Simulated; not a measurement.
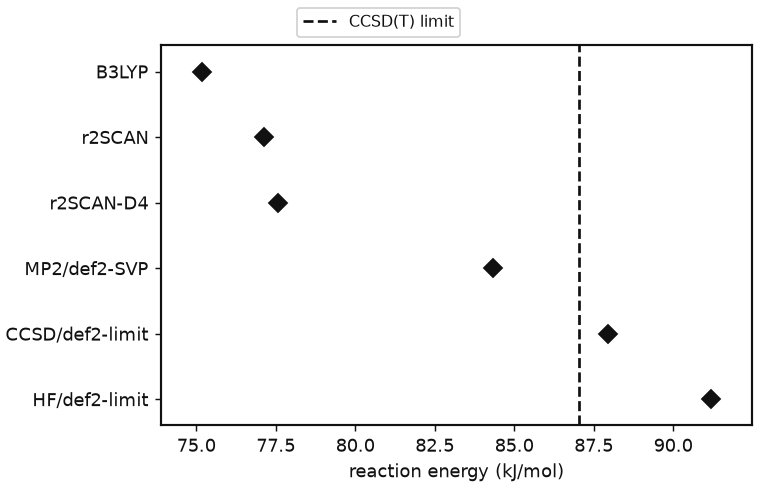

Electronic reaction energy of CdHSCl ([SH][Cd][Cl]) + HF (F) → CdHSF ([F][Cd][SH]) + HCl (Cl) (SMILES in brackets) at several levels (functionals in def2-TZVPP unless a basis is named), isolated molecules at PBE0-D4 triple-zeta geometries, minima by their frequencies, no zero-point or thermal terms. The line is frozen-core CCSD(T) at the basis limit (MP2 extrapolated from triple and quadruple zeta, plus CCSD(T) less MP2 in a smaller set). No dispersion term is added to B3LYP and r2SCAN. The distance of MP2/def2-SVP to the limit includes basis error. Core potentials past Kr.

**Which level comes closest to the line (CCSD(T) limit), and which misses most?**

Closest CCSD/def2-limit (88.0 kJ/mol), against 87.0 kJ/mol; farthest B3LYP (75.2 kJ/mol).

**What do zero-point energy and temperature add?**

Zero-point change −5.3 kJ/mol; at 298.15 K and 1 bar the CCSD(T) limit plus thermal terms gives an enthalpy of reaction of 81.0 and a free energy of 80.6 kJ/mol (harmonic PBE0-D4 modes, ideal gas).

Known limits of this run: outer-core shells are correlated without core-valence functions, which makes the correlated values less sure.
